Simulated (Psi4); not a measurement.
Excited-state calculation of SiO₂ (part 1 of 2)

The run: excited-state calculation of SiO₂, SMILES O=[Si]=O. Method and program: EOM-CCSD/2ZaPa-NR, RHF, sfX2C (Psi4 1.11).

The geometry comes from this level: GFN2-xTB.

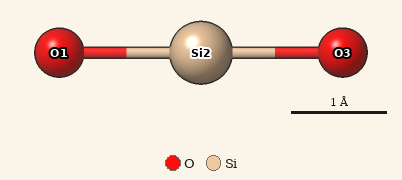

Fig. 1: The structure (ball-and-stick view, seen on its broad side; atoms are numbered from 1 in the order of the input). Bond lengths as drawn: O–Si 1.49 Å.

Input (calc.in)
```
memory 1.6 GB

molecule molecule1 {
  0 1
  O      0.691230     1.217290     0.513740
  Si    -0.000730     0.000440    -0.000160
  O     -0.690510    -1.217740    -0.513580
  units angstrom
  symmetry c1
}

set globals {
  freeze_core true
  scf_type pk
  roots_per_irrep [2]
  df_basis_mp2 def2-tzvp-ri
  relativistic x2c
}

energy('eom-ccsd/2ZaPa-NR')
```

Run on 1 thread of Intel Xeon @ 2.90GHz (Ice Lake), 16 GiB of memory available, shared host.

Launched with:
```bash
psi4 -n 1 calc.in calc.out
```

What the program printed
```
Psi4 1.11 release

Relativistic analytic gradients are not implemented yet, re-routing to finite differences.

   => Loading Basis Set <=

    Name: 2ZAPA-NR
    Role: ORBITAL
    Keyword: BASIS

         ---------------------------------------------------------
                                   SCF
                              RHF Reference
                        1 Threads,   1525 MiB Core
         ---------------------------------------------------------

  ==> Geometry <==

    Molecular point group: c1
    Full point group: Cs

    Geometry (in Angstrom), charge = 0, multiplicity = 1:

       Center              X                  Y                   Z               Mass
    ------------   -----------------  -----------------  -----------------  -----------------
         O            0.823367239058     1.243229545135    -0.000000000000    15.994914619570
         SI          -0.000590813831     0.000362335342    -0.000000000000    27.976926534650
         O           -0.822333838409    -1.243863310897     0.000000000000    15.994914619570

  Running in c1 symmetry.

  Rotational constants: A = 669972.18969  B =      0.23700  C =      0.23700 [cm^-1]
  Rotational constants: A = 20085260953.90984  B =   7105.09607  C =   7105.09356 [MHz]
  Nuclear repulsion =   90.849657212139761

  Charge       = 0
  Multiplicity = 1
  Electrons    = 30
  Nalpha       = 15
  Nbeta        = 15

  ==> Algorithm <==

  SCF Algorithm Type is PK.
  DIIS enabled.
  MOM disabled.
  Fractional occupation disabled.
  Guess Type is SAD.
  Energy threshold   = 1.00e-08
  Density threshold  = 1.00e-08
  Integral threshold = 1.00e-12

  ==> Primary Basis <==

  Basis Set: 2ZAPA-NR
    Blend: 2ZAPA-NR
    Number of shells: 27
    Number of basis functions: 63
    Number of Cartesian functions: 67
    Spherical Harmonics?: true
    Max angular momentum: 2

   => Loading Basis Set <=

    Name: (2ZAPA-NR AUX)
    Role: DECON
    Keyword: BASIS_RELATIVISTIC

  ==> Integral Setup <==

  Using in-core PK algorithm.
   Calculation information:
      Number of atoms:                   3
      Number of AO shells:              27
      Number of primitives:             82
      Number of atomic orbitals:        67
      Number of basis functions:        63

      Integral cutoff                 1.00e-12
      Number of threads:                 1

  Performing in-core PK
  Using 4066272 doubles for integral storage.
  We computed 70406 shell quartets total.
  Whereas there are 71631 unique shell quartets.

  ==> DiskJK: Disk-Based J/K Matrices <==

    J tasked:                  Yes
    K tasked:                  Yes
    wK tasked:                  No
    Memory [MiB]:             1144
    Schwarz Cutoff:          1E-12

 OEINTS: Using relativistic (X2C) overlap, kinetic, and potential integrals.
         ------------------------------------------------------------
         Spin-Free X2C Integrals at the One-Electron Level (SFX2C-1e)
         ------------------------------------------------------------

  ==> X2C Options <==

    Computational Basis: 2ZAPA-NR
    X2C Basis: (2ZAPA-NR AUX)
    The X2C Hamiltonian will be computed in the X2C Basis

    Comparing only 63 out of 128 elements of H_Dirac

    The 1-norm of |H_X2C - H_Dirac| is: 84.011862844265

    WARNING: The X2C and Dirac Hamiltonians have substatially different eigenvalues!
             This is probably caused by the recontraction of the basis set.

  Minimum eigenvalue in the overlap matrix is 1.1607712678E-03.
  Reciprocal condition number of the overlap matrix is 2.0464521281E-04.
    Using symmetric orthogonalization.

  ==> Pre-Iterations <==

  SCF Guess: Superposition of Atomic Densities via on-the-fly atomic UHF (no occupation information).

   -------------------------
    Irrep   Nso     Nmo
   -------------------------
     A         63      63
   -------------------------
    Total      63      63
   -------------------------

  ==> Iterations <==

                        Total Energy        Delta E     RMS |[F,P]|

   @RHF iter SAD:  -438.17669301462752   -4.38177e+02   0.00000e+00
   @RHF iter   1:  -439.08806029264071   -9.11367e-01   1.21507e-02 ADIIS/DIIS
   @RHF iter   2:  -439.13235884012477   -4.42985e-02   1.13781e-02 ADIIS/DIIS
   @RHF iter   3:  -439.33118960671453   -1.98831e-01   3.25534e-04 ADIIS/DIIS
   @RHF iter   4:  -439.33146188368750   -2.72277e-04   4.26987e-05 DIIS
   @RHF iter   5:  -439.33146890288231   -7.01919e-06   9.43430e-06 DIIS
   @RHF iter   6:  -439.33146932964297   -4.26761e-07   2.45425e-06 DIIS
   @RHF iter   7:  -439.33146937201684   -4.23739e-08   1.01995e-06 DIIS
   @RHF iter   8:  -439.33146937807714   -6.06030e-09   6.50410e-07 DIIS
   @RHF iter   9:  -439.33146937950488   -1.42774e-09   1.52760e-07 DIIS
   @RHF iter  10:  -439.33146937964671   -1.41824e-10   1.43214e-08 DIIS
   @RHF iter  11:  -439.33146937964699   -2.84217e-13   1.95934e-09 DIIS
  Energy and wave function converged.

  ==> Post-Iterations <==

    Orbital Energies [Eh]
    ---------------------

    Doubly Occupied:

       1A    -69.063590     2A    -20.602234     3A    -20.602219
       4A     -6.261574     5A     -4.343901     6A     -4.343901
       7A     -4.342680     8A     -1.342227     9A     -1.312076
      10A     -0.659609    11A     -0.577210    12A     -0.556955
      13A     -0.556955    14A     -0.517377    15A     -0.517377

    Virtual:

      16A     -0.017106    17A      0.044815    18A      0.044815
      19A      0.068085    20A      0.114232    21A      0.130559
      22A      0.130561    23A      0.212516    24A      0.236090
      25A      0.236093    26A      0.244701    27A      0.276174
      28A      0.276174    29A      0.315547    30A      0.397111
      31A      0.473749    32A      0.473749    33A      0.549041
      34A      0.549041    35A      0.561246    36A      0.712507
      37A      0.712510    38A      0.886829    39A      0.999921
      40A      1.201395    41A      1.478577    42A      1.478577
      43A      1.490152    44A      1.490152    45A      1.619529
      46A      1.668338    47A      1.975485    48A      2.199080
      49A      2.537283    50A      2.537283    51A      2.690034
      52A      2.690036    53A      2.832643    54A      3.083480
      55A      3.083480    56A      3.122832    57A      3.122840
      58A      3.131490    59A      3.131490    60A      3.435246
      61A      3.435246    62A      3.799170    63A      4.059814

    Final Occupation by Irrep:
              A
    DOCC [    15 ]
    NA   [    15 ]
    NB   [    15 ]

  @RHF Final Energy:  -439.33146937964699

   => Energetics <=

    Nuclear Repulsion Energy =             90.8496572121397605
    One-Electron Energy =                -789.1624829244674402
    Two-Electron Energy =                 258.9813563326807184
    Total Energy =                       -439.3314693796469896

Computation Completed

Properties will be evaluated at   0.000000,   0.000000,   0.000000 [a0]

Properties computed using the SCF density matrix

 Multipole Moments:

 ------------------------------------------------------------------------------------
     Multipole            Electronic (a.u.)      Nuclear  (a.u.)        Total (a.u.)
 ------------------------------------------------------------------------------------

 L = 1.  Multiply by 2.5417464519 to convert [e a0] to [Debye]
 Dipole X            :         -0.0031998           -0.0000079           -0.0032077
 Dipole Y            :          0.0019450            0.0000049            0.0019499
 Dipole Z            :          0.0000000           -0.0000000            0.0000000
 Magnitude           :                                                    0.0037539

 ------------------------------------------------------------------------------------

	total time  =          1 seconds =       0.02 minutes
   => Loading Basis Set <=

    Name: (2ZAPA-NR AUX)
    Role: DECON
    Keyword: BASIS_RELATIVISTIC

 MINTS: Wrapper to libmints.

   Calculation information:
      Number of threads:                 1
      Number of atoms:                   3
      Number of AO shells:              27
      Number of SO shells:              27
      Number of primitives:             82
      Number of atomic orbitals:        67
      Number of basis functions:        63

      Number of irreps:                  1
      Integral cutoff                 1.00e-12
      Number of functions per irrep: [  63 ]

 OEINTS: Overlap, kinetic, potential, dipole, and quadrupole integrals
         stored in file 35.

      Computing two-electron integrals...done
      Computed 1003697 non-zero two-electron integrals.
        Stored in file 33.

	Wfn Parameters:
	--------------------
	Wavefunction         = CCSD
	Number of irreps     = 1
	Number of MOs        = 63
	Number of active MOs = 56
	AO-Basis             = NONE
	Semicanonical        = false
	Reference            = RHF
	Print Level          = 1

	IRREP	# MOs	# FZDC	# DOCC	# SOCC	# VIRT	# FZVR
	-----	-----	------	------	------	------	------
	 A	   63	    7	    8	    0	    48	    0
	Transforming integrals...
	IWL integrals will be deleted.
	(OO|OO)...
	Presorting SO-basis two-electron integrals.
	Sorting File: SO Ints (nn|nn) nbuckets = 1
	Constructing frozen core operators
	Starting first half-transformation.
	Sorting half-transformed integrals.
	First half integral transformation complete.
	Starting second half-transformation.
	Two-electron integral transformation complete.
	(OO|OV)...
	Starting second half-transformation.
	Two-electron integral transformation complete.
	(OO|VV)...
	Starting second half-transformation.
	Two-electron integral transformation complete.
	(OV|OO)...
	Starting first half-transformation.
	Sorting half-transformed integrals.
	First half integral transformation complete.
	Starting second half-transformation.
	Two-electron integral transformation complete.
	(OV|OV)...
	Starting second half-transformation.
	Two-electron integral transformation complete.
	(OV|VV)...
	Starting second half-transformation.
	Two-electron integral transformation complete.
	(VV|OO)...
	Starting first half-transformation.
	Sorting half-transformed integrals.
	First half integral transformation complete.
	Starting second half-transformation.
	Two-electron integral transformation complete.
	(VV|OV)...
	Starting second half-transformation.
	Two-electron integral transformation complete.
	(VV|VV)...
	Starting second half-transformation.
	Two-electron integral transformation complete.
	Frozen core energy     =   -471.42608006953867

	Size of irrep 0 of <ab|cd> integrals:      5.308 (MW) /     42.467 (MB)
	Total:                                     5.308 (MW) /     42.467 (MB)

	Size of irrep 0 of <ia|bc> integrals:      0.885 (MW) /      7.078 (MB)
	Total:                                     0.885 (MW) /      7.078 (MB)

	Size of irrep 0 of tijab amplitudes:       0.147 (MW) /      1.180 (MB)
	Total:                                     0.147 (MW) /      1.180 (MB)

	Nuclear Rep. energy          =     90.84965721213976
	SCF energy                   =   -439.33146937964699
	One-electron energy          =   -105.43052058318992
	Two-electron energy          =     46.67547406094207
	Reference energy             =   -439.33146937964676

	total time  =          1 seconds =       0.02 minutes
            **************************
            *                        *
            *        CCENERGY        *
            *                        *
            **************************

    Nuclear Rep. energy (wfn)     =   90.849657212139761
    SCF energy          (wfn)     = -439.331469379646990
    Reference energy    (file100) = -439.331469379646762
```

Run time: the Psi4 run behind this (3 atoms in its input) needed 12 s of wall time on one thread of Intel Xeon Platinum 8375C (Ice Lake). The machine was shared with other jobs.
